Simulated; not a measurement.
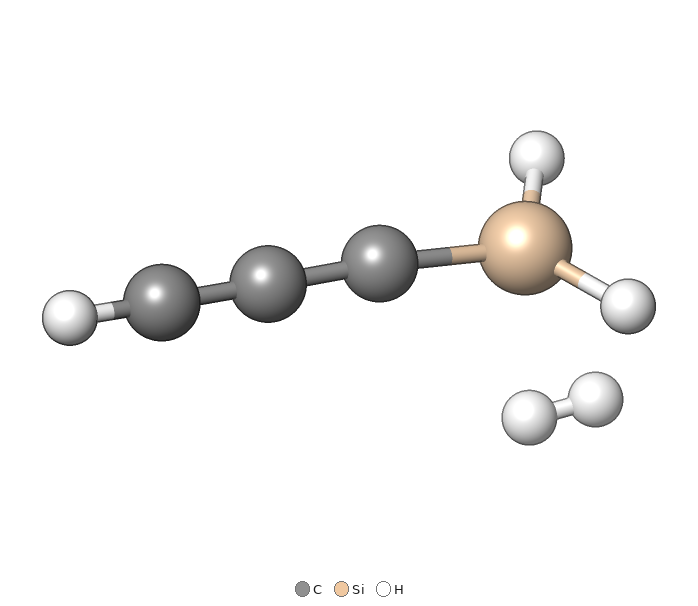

The species has charge +1 and is a spin singlet. The computed structure is the end point of a PBE0-D4/def2-TZVP optimisation. No frequency run is at hand to confirm it as a minimum. Properties computed with RKS r2SCAN-D4/def2-TZVPP.

What does the calculation give?

The species is C3H5Si(+).
- dispersion correction: −3.4 kJ/mol

Timing: the r2SCAN-D4/def2-TZVPP run behind this (9 atoms in its input) took 4.2 s of wall time on 2 threads of Arm Neoverse V2. The host was shared with other jobs. The program was a development build.
